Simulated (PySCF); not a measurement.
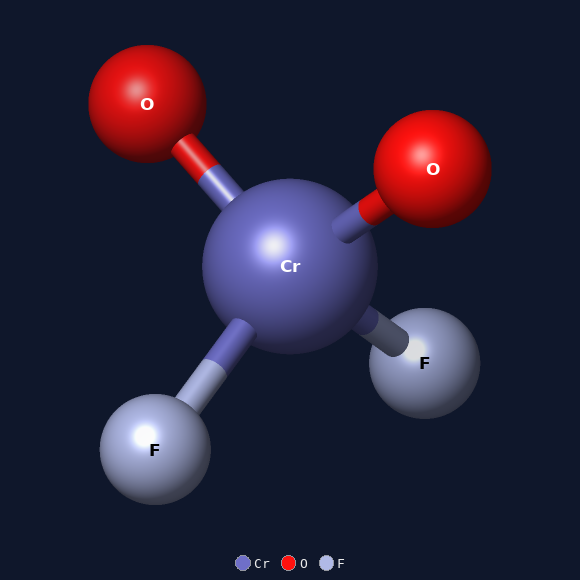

Every bond is drawn as one stick, whatever its order.

The species is neutral and a spin singlet. Computed geometry: PBE0/def2-SVP optimisation.

Identify the structure.

The molecule is CrO2F2. The point group is C2v. Coordination: 1 Cr tetrahedral.

The search tried a few shapes and spins; others may lie lower.

The calculation behind this (5 atoms in its input) took 23 s (wall time) on 4 threads (processor not recorded).
